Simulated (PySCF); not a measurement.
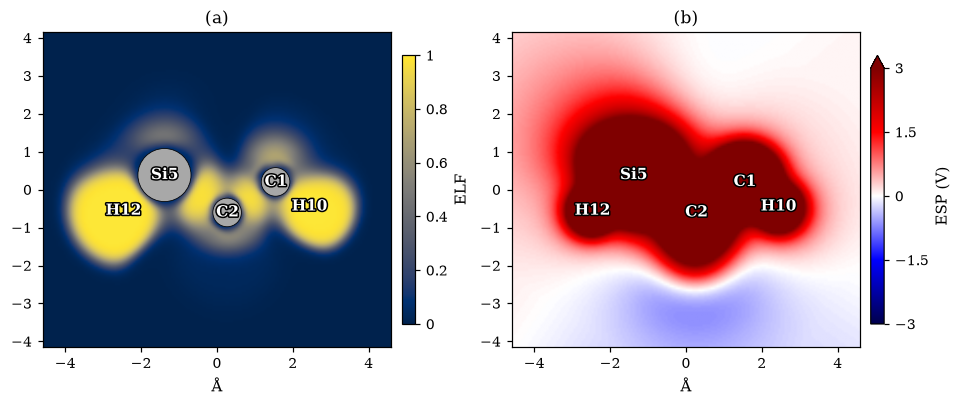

Figure. C3H6Cl2OSi (SMILES CC(Cl)(Cl)[SiH2]C=O). (a) ELF; (b) electrostatic potential on the plane of atoms C1, C2 and Si5. Grey discs cover the atomic cores in the ELF map.

Geometry: GFN2-xTB.

Theory: PySCF, PBE0/pcSseg-1, SCF density, gas phase, non-relativistic.

```csv
atom,x (Å),y (Å),z (Å)
C,-1.4583,0.8549,0.0213
C,-0.8729,-0.5103,-0.2433
Cl,-1.7308,-1.2706,-1.6234
Cl,-1.1313,-1.5562,1.1933
Si,1.0132,-0.5929,-0.6135
C,1.9043,0.2596,0.8707
O,1.4256,1.1532,1.5176
H,-1.3382,1.4799,-0.8614
H,-0.9313,1.3155,0.8547
H,-2.5180,0.7878,0.2624
H,1.2943,0.1710,-1.8283
H,1.4128,-1.9931,-0.6816
H,2.9262,-0.0982,1.1138
```

Q: What do the fields say about this system?

A: Atoms in the plane: C, Si and H. C–C (1.51 Å): the ELF peaks at about 0.95 between the atoms; a shared electron pair. C–Si (1.92 Å): the ELF peaks at about 1 between the atoms (a shared electron pair). C–H (1.09 Å): the ELF climbs to about 1 towards the hydrogen, as it does in any bond to H; an ordinary covalent bond to hydrogen. Si–H (1.46 Å): the ELF climbs to about 1 towards the hydrogen. Outside the dense part of the molecule the potential is most negative (−0.7 V) near Cl3, which lies off the plane.

The PBE0/pcSseg-1 NMR shielding run behind this (13 atoms in its input) took 31 s (wall time) on one thread of Arm Neoverse V1, with a peak memory of 0.76 GiB. The host was shared with other jobs, which can slow a run.
